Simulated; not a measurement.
# BP: properties of a relaxed candidate, part 3 of 4

The task, for BP: repeat the electronic structure at other levels of theory.

unnamed code; DFT PBE, scalar-relativistic, plane waves, PAW. Earlier steps stand in the parts before.

**7. Level of theory: HSE06**

The input, input.yaml:

```yaml
crystal:
  lattice:
    - [3.199360737, 0.0, 0.0]
    - [-1.5996803685, 2.7707276741, 0.0]
    - [0.0, 0.0, 5.3055685878]
  atoms:
    - { symbol: B, position: [0.3333333333, 0.6666666667, 0.937096422] }
    - { symbol: B, position: [0.6666666667, 0.3333333333, 0.437096422] }
    - { symbol: P, position: [0.3333333333, 0.6666666667, 0.5629086908] }
    - { symbol: P, position: [0.6666666667, 0.3333333333, 0.0629086908] }
basis:
  ecutwfc: 420
kpoints:
  mp_grid: { grid: [6, 6, 4] }
  band_path:
    path:
      - [[0.0, 0.0, 0.0], [0.5, 0.0, 0.0], [0.33333333, 0.33333333, 0.0], [0.0, 0.0, 0.0], [0.0, 0.0, 0.5], [0.5, 0.0, 0.5], [0.33333333, 0.33333333, 0.5], [0.0, 0.0, 0.5]]
      - [[0.5, 0.0, 0.5], [0.5, 0.0, 0.0]]
      - [[0.33333333, 0.33333333, 0.5], [0.33333333, 0.33333333, 0.0]]
    npoints: 4
hamiltonian:
  xc: hse06
scf:
  occupations: { method: gaussian, width: 0.02 }
output:
  forces: true
  stress: true
  eigenvalues: true
  populations: true
  dos: { projected: true, de: 0.02 }
  bader: false
  write_density: true
  write_potential: true
  elf: true
  volumetric_format: npy
```

On the command line:

```bash
$ dft run input.yaml --threads 1 --pin off --max-ram 2560MiB --backend cpu --events-out ev --progress --plain --runs-dir out
```

Output:

```text
Warning: output.stress: scf.convergence.dr2_threshold = 1e-7 eV (the SCF's general default) is looser than the 4e-10 eV advised for a printed stress (1e-10 eV for each atom of the cell: 4). What an SCF threshold leaves in a stress goes as its square root, and in the free energy as the threshold itself, and one threshold admits the most on a small cell: of the crystals measured, under no hybrid functional and no lock of the moments, on runs that ended without the residual-converged pass, on stresses that held no estimate of that error, the worst erred by over 100 MPa in a component at 1e-7 eV an atom and by under 5 at 1e-10. Set scf.convergence.dr2_threshold to 4e-10 eV or tighter. The threshold is an SCF's pass mark: one that does not reach it within its budget of iterations ends unconverged, or closes short of it on a stop that the run arms, and scf.convergence.dr2_threshold's page says what that costs each kind of run
Warning: output.stress: scf.exx.energy_threshold = 1e-6 eV is looser than the 4e-8 eV advised for a stress under a hybrid functional (1e-8 eV for each atom of the cell: 4). Every SCF of the exchange loop can meet its threshold on dr2 while the loop round them stops early: no threshold on dr2 bounds what that leaves in the stress. Set scf.exx.energy_threshold to 4e-8 eV or tighter. The threshold is the loop's pass mark: a loop that does not reach it within its budget of cycles ends unconverged, and scf.exx.energy_threshold's page has the law
Warning: RAYON_NUM_THREADS=1 ignored (pool sized by the plan → 1); use --threads N
Engine: dft, x86_64-unknown-linux-gnu
Pseudopotentials: kind: paw
Pseudopotential: B, paw, valence charge 3, recommended cutoff 420 eV (normal), B.paw
Pseudopotential: P, paw, valence charge 5, recommended cutoff 420 eV (normal), P.paw
Functional definition: HSE06
  parameter a = 0.25
  parameter omega = 0.11/bohr
  exchange = pbe_x - a*pbe_x_sr(omega) + a*exact_x_sr(omega)
  correlation = pbe_c
Crystal: 4 atoms, lattice volume = 47.032 Å³
Basis set: ecut = 420 eV, 917 PW (Γ), exchange–correlation on 48×48×72 points (8 copies of the dense FFT grid, shifted against one another)
Bands: 12, of which v1, the nominal top of the filled ones, is band 8 counted from 1 (7 counted from 0)
Symmetry: 12 space group operations
Space group: P63mc (ITA 186), of the structure as read, at distance tolerance 3.6e-5 Å
k-points: 21 of 144 (time reversal used)
Non-local potential: B, projectors of the file, l = 0: 2, l = 1: 2, l = 2: 1
Non-local potential: P, projectors of the file, l = 0: 2, l = 1: 2, l = 2: 2
PAW form: soft (Blöchl's): semilocal exchange-correlation on the pseudo side does not see the compensation charge
PAW frozen core: B, regenerated for the run's functional, and the local potential with it (the file was generated under x = pbe(κ = 0.804, μ = 0.2195149727645171), c = pbe(β = 0.06672455060314922))
PAW frozen core: P, regenerated for the run's functional, and the local potential with it (the file was generated under x = pbe(κ = 0.804, μ = 0.2195149727645171), c = pbe(β = 0.06672455060314922))
PAW one-centre angular grid: B, 110 points (default); XC on 64 Gauss nodes
PAW one-centre angular grid: P, 110 points (default); XC on 64 Gauss nodes
Initial density: superposition of atomic densities (neutral atoms: chi_scale 0, normalization atom), corrected by the library's trained network
Initial wavefunctions: pseudopotential atomic-orbital guess
Functional: x = pbe(κ = 0.804, μ = 0.2195149727645171), c = pbe(β = 0.06672455060314922), warm-up for x = pbe(κ = 0.804, μ = 0.2195149727645171) + 0.25 (exact − pbe) at short range (hse, ω = 0.20786987370883472 Å⁻¹), c = pbe(β = 0.06672455060314922); HSE06 as pw.x's `hse` composes it (authors' and Libxc's form: `xc: wpbeh`)
SCF iter   1: F=—  HF=-1824.822009 eV  |F-HF|=—  |Δ(HF+E_count)|=         —  Δρ=1.76e-3  dr2=8.41e-4  ethr=1.77e-3  ⟨swp⟩=8.8  Hψ=1341  notcnv=0
preconditioner: auto → none  [insulator: Δε(μ)=1.059 eV  Ē_g=10.708 eV  σ=0.020 eV  W_gap=1.00  n_scr=8 (ndim 8)  ℏωp=21.7 eV  f_vac=0.000  D(μ)=0.00/eV (n_scr^D=0)]
SCF iter   2: F=—  HF=-1824.822237 eV  |F-HF|=—  |Δ(HF+E_count)|=   2.28e-4  Δρ=7.62e-4  dr2=1.23e-4  ethr=5.26e-6  ⟨swp⟩=4.4  Hψ=777  notcnv=0  defer=5
iter 3 solved again at ethr=7.29e-8 eV; its pass at ethr=7.67e-7 eV (dr2=1.17e-5 eV) is discarded
SCF iter   3: F=-1824.822301 eV  HF=-1824.822301 eV  |F-HF|=9.99e-8  |Δ(HF+E_count)|=   6.37e-5  Δρ=2.12e-4  dr2=1.30e-5  ethr=7.29e-8  ⟨swp⟩=2.4  Hψ=877  notcnv=0  defer=1
eigensolver tolerance schedule calibrated: the retry pair's looser diagonalisation under-reported the residual by θ = 0.10 (0.10/decade); ethr = c·dr2/N_el runs at the constant in force after the calibration composes with the one it found (an armed cap, an earlier calibration), c = 9.6e-2
SCF 1 stopped early in 3 iterations: F = -1824.822301 eV  dr2 = 1.30e-5
Initial density: handed on by an earlier stage of this run
Initial wavefunctions: those handed on with the density
Functional: x = pbe(κ = 0.804, μ = 0.2195149727645171) + 0.25 (exact − pbe) at short range (hse, ω = 0.20786987370883472 Å⁻¹), c = pbe(β = 0.06672455060314922); HSE06 as pw.x's `hse` composes it (authors' and Libxc's form: `xc: wpbeh`)
Exchange kernel: α = 0.2500, screened, ω = 0.2079 Å⁻¹, Wigner–Seitz truncation, v(0) = 1044.3441 eV·Å³, q-mesh 6×6×4, nearest image of the exchange supercell L = 19.20 Å, pair-density grid 15×15×24, without the augmentation charges, whose exchange is taken in its separable form by FFT convolution over the k-point mesh (sized by the pseudopotential files, 20×20×36 at the most), smooth part of the exact exchange by density-matrix convolution
Frozen-core exchange: fock
SCF iter   1: F=—  HF=-1826.188255 eV  |F-HF|=—  |Δ(HF+E_count)|=         —  Δρ=4.31e-3  dr2=4.93e-3  ethr=8.14e-7  ⟨swp⟩=8.2  Hψ=1464  notcnv=0
preconditioner: auto → none  [insulator: Δε(μ)=1.684 eV  Ē_g=12.318 eV  σ=0.020 eV  W_gap=1.00  n_scr=8 (ndim 8)  ℏωp=21.7 eV  f_vac=0.000  D(μ)=0.00/eV (n_scr^D=0)]
SCF iter   2: F=—  HF=-1826.186292 eV  |F-HF|=—  |Δ(HF+E_count)|=   1.96e-3  Δρ=1.94e-3  dr2=1.20e-3  ethr=8.14e-7  ⟨swp⟩=3.0  Hψ=671  notcnv=0
SCF iter   3: F=—  HF=-1826.190600 eV  |F-HF|=—  |Δ(HF+E_count)|=   4.31e-3  Δρ=6.44e-4  dr2=1.07e-4  ethr=8.14e-7  ⟨swp⟩=4.1  Hψ=777  notcnv=0
SCF iter   4: F=—  HF=-1826.190564 eV  |F-HF|=—  |Δ(HF+E_count)|=   3.64e-5  Δρ=8.22e-5  dr2=1.05e-5  ethr=5.91e-7  ⟨swp⟩=2.1  Hψ=428  notcnv=0
SCF iter   5: F=—  HF=-1826.190654 eV  |F-HF|=—  |Δ(HF+E_count)|=   9.00e-5  Δρ=9.96e-5  dr2=3.51e-6  ethr=1.02e-8  ⟨swp⟩=4.4  Hψ=813  notcnv=0
SCF iter   6: F=-1826.190652 eV  HF=-1826.190653 eV  |F-HF|=9.71e-8  |Δ(HF+E_count)|=   1.38e-6  Δρ=1.01e-5  dr2=1.91e-7  ethr=1.02e-8  ⟨swp⟩=3.0  Hψ=584  notcnv=0
SCF 2 stopped early in 6 iterations: F = -1826.190652 eV  dr2 = 1.91e-7
  Residual-converged pass: ⟨swp⟩=3.0  Hψ=590  notcnv=0  max |occ|·‖R‖ = 5.3e-6 eV (tolerance 6.7e-6 eV)  dr2=1.91e-7  dr2_onsite=2.50e-9  max |Δocc| = 0.0e0
hybrid outer 1: dexx = +5.516e-3 eV, tail = 3.59e-6 eV
Exchange kernel: α = 0.2500, screened, ω = 0.2079 Å⁻¹, Wigner–Seitz truncation, v(0) = 1044.3441 eV·Å³, q-mesh 6×6×4, nearest image of the exchange supercell L = 19.20 Å, pair-density grid 15×15×24, without the augmentation charges, whose exchange is taken in its separable form by FFT convolution over the k-point mesh (sized by the pseudopotential files, 20×20×36 at the most), smooth part of the exact exchange by density-matrix convolution
Frozen-core exchange: fock
SCF iter   1: F=—  HF=-1826.190634 eV  |F-HF|=—  |Δ(HF+E_count)|=         —  Δρ=1.30e-5  dr2=6.72e-8  ethr=1.12e-7  ⟨swp⟩=5.0  Hψ=741  notcnv=0
preconditioner: auto → none  [insulator: Δε(μ)=1.737 eV  Ē_g=12.334 eV  σ=0.020 eV  W_gap=1.00  n_scr=8 (ndim 8)  ℏωp=21.7 eV  f_vac=0.000  D(μ)=0.00/eV (n_scr^D=0)]
SCF iter   2: F=—  HF=-1826.190634 eV  |F-HF|=—  |Δ(HF+E_count)|=   4.28e-8  Δρ=5.43e-6  dr2=7.79e-9  ethr=3.66e-10  ⟨swp⟩=3.8  Hψ=647  notcnv=0  defer=2
SCF iter   3: F=—  HF=-1826.190634 eV  |F-HF|=—  |Δ(HF+E_count)|=  3.00e-10  Δρ=2.33e-6  dr2=9.79e-10  ethr=3.70e-11  ⟨swp⟩=3.4  Hψ=619  notcnv=0  defer=1
SCF iter   4: F=-1826.190634 eV  HF=-1826.190634 eV  |F-HF|=2.89e-10  |Δ(HF+E_count)|=   4.59e-9  Δρ=7.80e-7  dr2=3.77e-10  ethr=3.06e-12  ⟨swp⟩=4.1  Hψ=695  notcnv=0  defer=3
SCF 3 converged in 4 iterations: F = -1826.190634 eV  dr2 = 3.77e-10
  Residual-converged pass: ⟨swp⟩=2.2  Hψ=426  notcnv=0  max |occ|·‖R‖ = 5.9e-7 eV (tolerance 6.3e-7 eV)  dr2=3.80e-10  dr2_onsite=1.31e-11  max |Δocc| = 0.0e0
hybrid outer 2: dexx = +7.583e-8 eV, tail = 1.32e-9 eV, Δε = 9.49e-4 eV (about 1.87e-5 eV left of the loop's levels), ΔF = 1.64e-4 eV/Å (tail 7.22e-5)
NSCF: frozen V_eff on 39 k-points
hybrid SCF converged: 2 outer / 10 inner (+3 warm-up), last move |dexx| = 7.58e-8 eV, tail = 1.32e-9 eV
Stability not checked: this state was not tested for a lower state beside it, because the functional holds exact exchange (a hybrid, or Hartree-Fock), whose exchange loop this test does not read (fock_operator; see scf.lower_state_search)
Free energy (F): -1826.190634 eV
Frozen-core exchange: fock
Harris-Foulkes:  -1826.190634 eV  (|F-HF|=2.89e-10)
Internal energy: -1826.190634 eV  (E = F + TS)
E sigma→0 (E₀):  -1826.190634 eV
Fermi energy:    9.963163 eV
--- Per-component energies (eV) ---
  E_band       = 26.130810
  E_kinetic    = 242.329540
  E_local      = -136.080427  (includes V_loc(G=0)·N_el)
  E_nonlocal   = 88.421613
  E_hartree    = 34.858896
  E_xc         = -154.746174
  E_vxc        = -162.942441  (∫ρ·V_xc dr)
  E_exx        = -27.413157  (= α·E_x^exact, valence–valence)
  E_paw        = -1304.322985  (= ΣΔE_a)
  E_vpaw       = -20.488873  (= ΣTr[D̂ρ^β])
  E_aug_tail   = 0.000001  (compensation charges beyond the density's cutoff)
  E_ewald      = -569.061523
  E_core_change = -0.176417  (= ΣΔE_core)
  E_smearing   = -0.000000  (= −TS)
  E_closure    = -0.000000  (closes the sum)
  Σ components = -1826.190634   (vs F -1826.190634, Δ=2.27e-13)
--- Forces (eV/Å), atoms counted from 1 ---
  atom   1  B      0.00000000    -0.00000000     0.03030218
  atom   2  B     -0.00000000     0.00000000     0.03030218
  atom   3  P      0.00000000    -0.00000000    -0.03030214
  atom   4  P      0.00000000     0.00000000    -0.03030214
  max |Σ_I F_I| component: 7.37e-8 eV/Å
--- Stress (GPa, compression-positive) ---
       -2.470990      -0.000000      -0.000000
        0.000000      -2.470990       0.000000
       -0.000000       0.000000      -2.844054
  P = ⅓ Tr σ = -2.5953 GPa (-25.953 kbar)
--- Band table (eV; the first three rows and the last of 21) ---
  k-point 0: bands = ["-8.2791", "-4.7441", "-1.1997", "6.7779", "6.7779", "8.6406", "9.0948", "9.0948", "12.7127", "12.7127", "13.1696", "13.2118"]
  k-point 1: bands = ["-7.9784", "-5.7496", "0.3758", "6.6616", "7.0185", "7.0185", "8.5889", "8.5889", "13.1937", "13.1937", "13.3226", "13.7818"]
  k-point 2: bands = ["-7.0962", "-7.0962", "3.3691", "3.3691", "7.6925", "7.6925", "7.6925", "7.6925", "13.6889", "13.6889", "14.2131", "14.2131"]
  k-point 20: bands = ["-3.1803", "-3.1803", "-0.5633", "-0.5633", "2.0814", "2.0814", "5.9864", "5.9864", "13.1017", "13.1017", "14.9241", "14.9241"]
--- Löwdin populations: 4 sites ---
  site symbol       q [e]
     0      B      3.6872
     1      B      3.6872
     2      P      4.2494
     3      P      4.2494
  spilling = 0.007928 (of n_electrons = 16.000000)
```

Wall time 2.5 min (1 thread of Intel Xeon 6975P-C (Granite Rapids), shared host); peak memory 0.98 GiB.

By site:

| atom | Löwdin electrons |
| --- | --- |
| B1 | 3.69 |
| B2 | 3.69 |
| P3 | 4.25 |
| P4 | 4.25 |

From bands.tsv, the levels nearest the gap at the path's corners, in eV from the valence-band top:

```
point  band 5  band 6  band 7  band 8  band 9  band 10  band 11  band 12
    Γ   -2.32   -0.45    0.00    0.00    3.62     3.62     4.07     4.12
    M   -7.01   -4.75   -4.52   -2.27    1.91     4.65     5.45     5.61
    K   -8.13   -5.45   -5.45   -5.22    1.74     8.60     8.60     8.75
    Γ   -2.32   -0.45    0.00    0.00    3.62     3.62     4.07     4.12
    A   -1.40   -1.40   -1.40   -1.40    4.59     4.59     5.12     5.12
    L   -3.76   -3.76   -3.63   -3.63    2.96     2.96     3.52     3.52
    H   -7.01   -7.01   -3.11   -3.11    4.01     4.01     5.83     5.83
    A   -1.40   -1.40   -1.40   -1.40    4.59     4.59     5.12     5.12
    L   -3.76   -3.76   -3.63   -3.63    2.96     2.96     3.52     3.52
    M   -7.01   -4.75   -4.52   -2.27    1.91     4.65     5.45     5.61
    H   -7.01   -7.01   -3.11   -3.11    4.01     4.01     5.83     5.83
    K   -8.13   -5.45   -5.45   -5.22    1.74     8.60     8.60     8.75
```

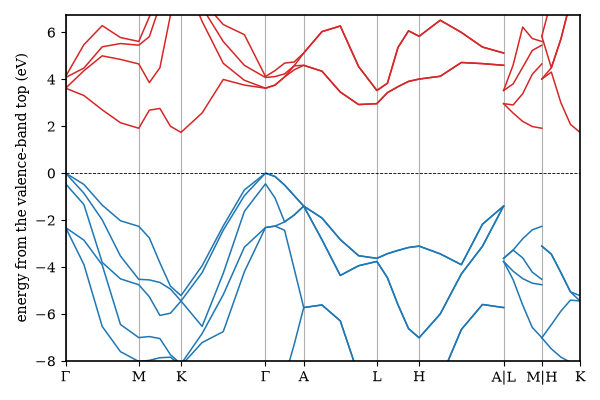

Bands along the path; filled bands blue, empty bands red. Deeper bands lie below the window drawn.

Counts of states by energy window (eV from the valence-band top), total and by projection:

| from | to | total | B 2s | B 2p | P 3p |
| --- | --- | --- | --- | --- | --- |
| -8 | -7 | 0.95 | 0.12 | 0.29 | 0.45 |
| -7 | -6 | 1.10 | 0.10 | 0.40 | 0.54 |
| -6 | -5 | 1.56 | 0.09 | 0.63 | 0.77 |
| -5 | -4 | 1.67 | 0.06 | 0.72 | 0.83 |
| -4 | -3 | 2.38 | 0.06 | 1.08 | 1.18 |
| -3 | -2 | 1.41 | 0.02 | 0.67 | 0.69 |
| -2 | -1 | 0.55 | 0.00 | 0.27 | 0.26 |
| -1 | 0 | 0.12 | 0.00 | 0.06 | 0.05 |
| 0 | 1 | 0.00 | 0.00 | 0.00 | 0.00 |
| 1 | 2 | 0.00 | 0.00 | 0.00 | 0.00 |
| 2 | 3 | 0.52 | 0.08 | 0.15 | 0.13 |

The solved bands begin to run out at 3.5 eV, so nothing above is shown.

Below -8 eV lie 6 or so more states.

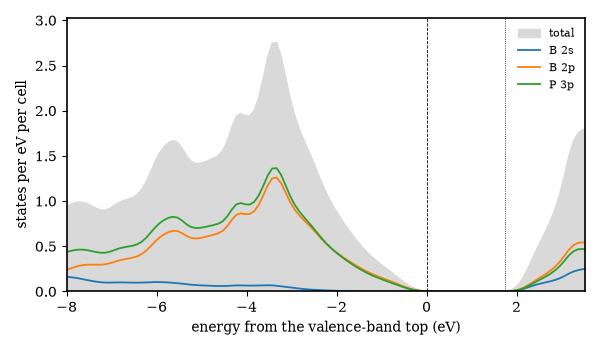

Total and projected density of states, smoothed over about 0.40 eV. The dotted line marks the lowest empty level found on the path.

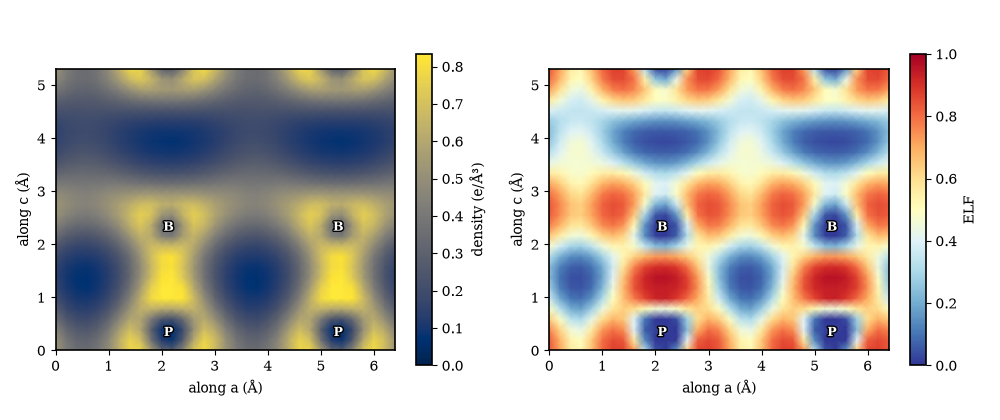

Density (left) and ELF (right) in a lattice plane of the grid's cell (edges 3.20 and 5.31 Å, at 0.333 of the third edge), which holds B and P. Only atoms in the plane are labelled; the density scale stops at 0.83 e/Å³. Both are smooth fields of the valence electrons: close to the nuclei they are not physical.

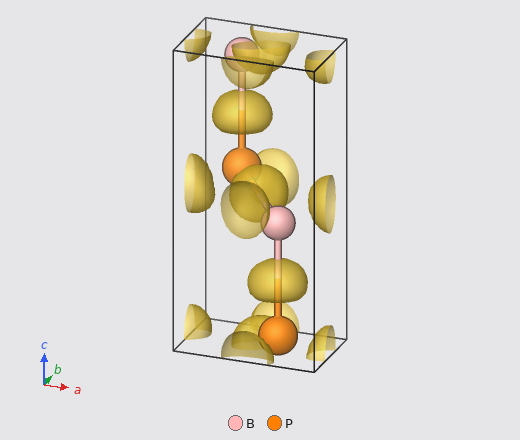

Surface of ELF = 0.85, drawn in one cell.

The highest ELF values outside the cores: 0.96 on the B–P line, 1.0 Å from B.

[end of part 3 of 4]
